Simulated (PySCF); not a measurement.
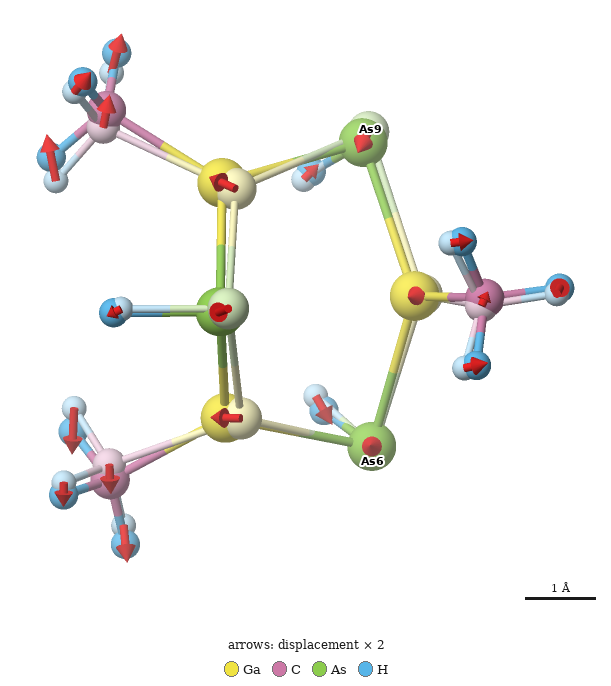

This is a relaxation of C$_{3}$H$_{12}$As$_{3}$Ga$_{3}$. The starting structure is drawn faded, the final one solid; red arrows show the displacements, magnified 2 times. The two geometries are superimposed by the best rigid fit.

A ball-and-stick model, seen from a free direction.

The start comes from GFN2-xTB. Its atoms were then displaced at random by about 0.03 Å.

The calculation used PySCF, PBE0-D3(BJ)/def2-SVP geometry optimisation, gas phase. 

Q: Describe the change and its energy.

A: The energy falls by 105.1 kJ/mol in 7 geometry steps. The largest move after the best rigid fit is that of an H atom, 0.35 Å. By element the largest moves are H 0.35 Å, As 0.30 Å, Ga 0.27 Å, C 0.25 Å. Among the contacts that change: As–Ga 3.784 → 3.519 Å, C–Ga 2.149 → 1.971 Å, As–Ga 2.600 → 2.434 Å, As–Ga 2.567 → 2.425 Å. Bond angles that change, for instance: As–Ga–As 132.7° → 121.3°, As–Ga–As 130.1° → 120.3°, Ga–As–H 88.2° → 97.6°. The run took 4.5 min on 2 threads of AMD EPYC 9R45 96-Core Processor (shared host).
